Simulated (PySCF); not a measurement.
**Run report: C3H7PSi, spin–spin coupling calculation**

C3H7PSi, computed with BHandHLYP/IGLO-II indirect spin-spin coupling, non-relativistic, IEF-PCM tetrahydrofuran (PySCF 2.14.0).

The geometry comes from this level: GFN2-xTB. It belongs to a series of runs on one base structure; here: solvent tetrahydrofuran; BHandHLYP/IGLO-II; grid level 4. Figures and captions count atoms from 1; the log counts them from 0 in places.

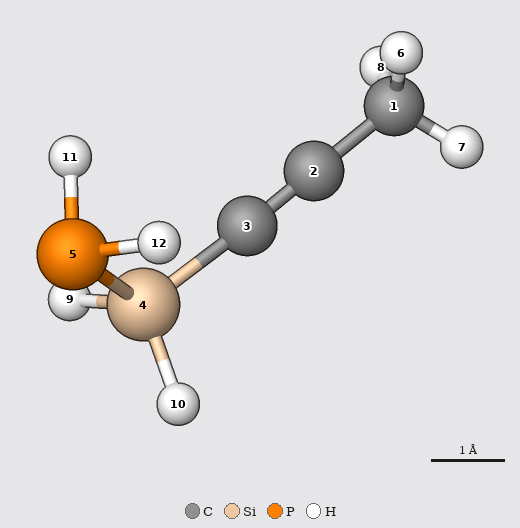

*The input geometry (ball-and-stick view, seen at a tilt; atoms are numbered from 1 in the order of the input).*

Bond lengths as drawn: C–C 1.21 to 1.44 Å, C–H 1.09 Å, C–Si 1.85 Å, H–P 1.38 Å, H–Si 1.47 Å and P–Si 2.25 Å.

Summary:

| quantity | value |
| --- | --- |
| outcome | converged |
| total energy | −749.249993 hartree |
| HOMO | −8.10 eV |
| LUMO | 1.10 eV |
| dipole moment | 2.53 D |
| hardware | 1 CPU thread, shared host |
| wall time | 29 s |
| peak memory | 0.88 GiB |

Notes:

Settings noted for this run: solvent tetrahydrofuran; BHandHLYP/IGLO-II; grid level 4.

The input:
```
{"job": {"kind": "j", "xc": "BHandHLYP", "basis": "IGLO-II", "solvent": "tetrahydrofuran", "grid": 4}, "charge": 0, "multiplicity": 1}
C      2.617992     0.308835    -0.338769
C      1.282314    -0.001604     0.115497
C      0.173064    -0.268892     0.507954
Si    -1.572781    -0.612838     0.995648
P     -3.016128     0.229773    -0.507872
H      2.570393     0.907471    -1.248502
H      3.152684     0.870532     0.426872
H      3.164433    -0.610490    -0.548217
H     -1.785664    -2.062986     1.043027
H     -1.852106     0.033050     2.282247
H     -2.339304    -0.253916    -1.611449
H     -2.393698     1.460381    -0.598334
```

The first line tells a small driver script what to run in PySCF; the rest is the geometry in Å.

Launched with:
```bash
OMP_NUM_THREADS=1 python <driver script> task.json out
```

The program's output:
```
coarse grid: 10848 points
cycle   1  E = -749.2032615858  dE =  3.754e-01  |g| = 3.542e-01  |ddm| = 2.800e+00
cycle   2  E = -749.2228583256  dE = -1.960e-02  |g| = 2.333e-01  |ddm| = 5.108e-01
cycle   3  E = -749.2347281853  dE = -1.187e-02  |g| = 7.655e-02  |ddm| = 1.838e-01
cycle   4  E = -749.2358528688  dE = -1.125e-03  |g| = 3.831e-02  |ddm| = 6.464e-02
cycle   5  E = -749.2362181156  dE = -3.652e-04  |g| = 4.210e-03  |ddm| = 2.696e-02
cycle   6  E = -749.2362230704  dE = -4.955e-06  |g| = 1.218e-03  |ddm| = 4.850e-03
final grid: 253776 points
cycle   7  E = -749.2499927463  dE = -1.294e-05  |g| = 1.666e-03  |ddm| = 1.045e-02
cycle   8  E = -749.2499930180  dE = -2.717e-07  |g| = 1.177e-03  |ddm| = 1.969e-03
cycle   9  E = -749.2499933382  dE = -3.202e-07  |g| = 3.260e-04  |ddm| = 8.310e-04
cycle  10  E = -749.2499933603  dE = -2.213e-08  |g| = 1.393e-04  |ddm| = 2.610e-04
cycle  11  E = -749.2499933649  dE = -4.606e-09  |g| = 9.595e-06  |ddm| = 8.937e-05
cycle  12  E = -749.2499933650  dE = -3.467e-11  |g| = 3.636e-06  |ddm| = 1.564e-05
```

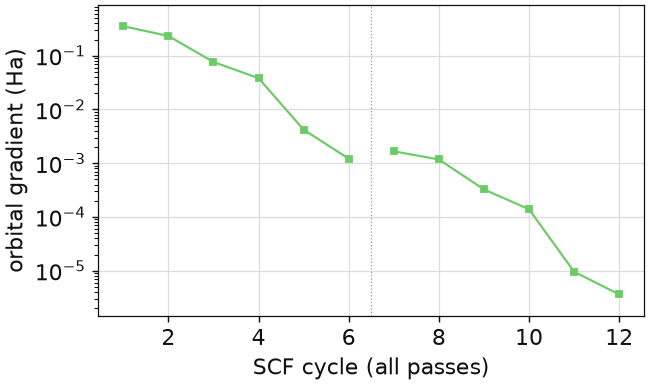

*Convergence of the self-consistent field: orbital gradient against the SCF cycle. The dotted line marks the change from a coarse to the final integration grid.*

The first 6 cycles use a coarse grid, the final grid takes over at cycle 7, and the field converges after 12 cycles in all.

```
converged SCF energy = -749.2499933650

Indirect spin-spin couplings (Hz)
  i      j    bonds     total        FC       PSO       DSO        SD
  0 C    1 C    1     76.174    77.959    -1.952     0.167         -
  0 C    2 C    2      8.467     8.839    -0.233    -0.139         -
  0 C    3 Si   3     -2.806    -2.679    -0.101     0.038    -0.063
  0 C    4 P    4      0.162     0.224    -0.002    -0.046    -0.014
  0 C    5 H    1    139.457   137.928     0.951     0.578         -
  0 C    6 H    1    139.989   138.467     0.945     0.576         -
  0 C    7 H    1    139.917   138.395     0.946     0.576         -
  0 C    8 H    4     -1.002    -0.968     0.146    -0.179         -
  0 C    9 H    4     -1.002    -0.969     0.146    -0.179         -
  1 C    2 C    1    166.522   159.045     7.350     0.127         -
  1 C    3 Si   2    -16.876   -15.917    -0.597     0.062    -0.425
  1 C    4 P    3     -1.082    -0.502    -0.751    -0.057     0.228
  1 C    5 H    2    -15.454   -15.238    -0.025    -0.191         -
  1 C    6 H    2    -15.524   -15.318    -0.008    -0.198         -
  1 C    7 H    2    -15.527   -15.322    -0.009    -0.197         -
  1 C    8 H    3      5.053     4.864     0.466    -0.278         -
  1 C    9 H    3      5.050     4.861     0.466    -0.277         -
  2 C    3 Si   1   -102.570  -103.723     2.008    -0.104    -0.751
  2 C    4 P    2     -2.414    -1.592    -0.358    -0.015    -0.450
  2 C    5 H    3      7.496     7.181     0.714    -0.399         -
  2 C    6 H    3      7.115     6.811     0.700    -0.396         -
  2 C    7 H    3      7.132     6.828     0.700    -0.396         -
  2 C    8 H    2      8.763     8.862     0.032    -0.131         -
  2 C    9 H    2      8.761     8.860     0.032    -0.131         -
  2 C   10 H    3      3.045     2.962    -0.103     0.187         -
  2 C   11 H    3      3.046     2.963    -0.103     0.187         -
  3 Si   4 P    1     25.118    27.366     7.355    -0.053    -9.551
  3 Si   5 H    4      3.848     3.861    -0.112     0.124    -0.025
  3 Si   6 H    4      3.739     3.758    -0.118     0.128    -0.029
  3 Si   7 H    4      3.701     3.721    -0.118     0.127    -0.029
  3 Si   8 H    1   -227.108  -227.515     0.796    -0.240    -0.148
  3 Si   9 H    1   -227.094  -227.502     0.796    -0.240    -0.148
  3 Si  10 H    2      8.049     7.914     0.167     0.038    -0.070
  3 Si  11 H    2      8.052     7.917     0.167     0.038    -0.070
  4 P    5 H    5     -0.538    -0.410     0.042    -0.080    -0.089
  4 P    6 H    5     -0.270    -0.205     0.172    -0.219    -0.018
  4 P    7 H    5     -0.269    -0.196     0.163    -0.211    -0.025
  4 P    8 H    2     31.260    31.554    -0.046    -0.300     0.052
  4 P    9 H    2     31.266    31.559    -0.046    -0.300     0.052
  4 P   10 H    1    208.347   201.997     6.670     0.374    -0.694
  4 P   11 H    1    208.329   201.977     6.672     0.374    -0.694
  5 H    6 H    2    -20.398   -20.317     2.811    -2.893         -
  5 H    7 H    2    -20.392   -20.311     2.811    -2.892         -
  5 H    8 H    5      0.931     1.078     0.608    -0.755         -
  5 H    9 H    5      0.692     0.835     0.587    -0.731         -
  6 H    7 H    2    -20.470   -20.386     2.812    -2.895         -
  6 H    8 H    5      0.830     0.972     0.613    -0.755         -
  6 H    9 H    5      3.341     3.433     0.275    -0.366         -
  7 H    8 H    5      3.363     3.454     0.272    -0.364         -
  7 H    9 H    5      1.091     1.236     0.632    -0.777         -
  8 H    9 H    2      6.286     6.848     1.646    -2.209         -
  8 H   10 H    3      0.085     0.169     0.190    -0.273         -
  8 H   11 H    3      9.482    10.108     1.591    -2.218         -
  9 H   10 H    3      9.484    10.110     1.591    -2.218         -
  9 H   11 H    3      0.083     0.167     0.190    -0.274         -
 10 H   11 H    2    -13.075   -13.067     0.818    -0.826         -
```

Hardware: one thread of Intel Xeon Platinum 8488C. The machine was shared with other jobs.
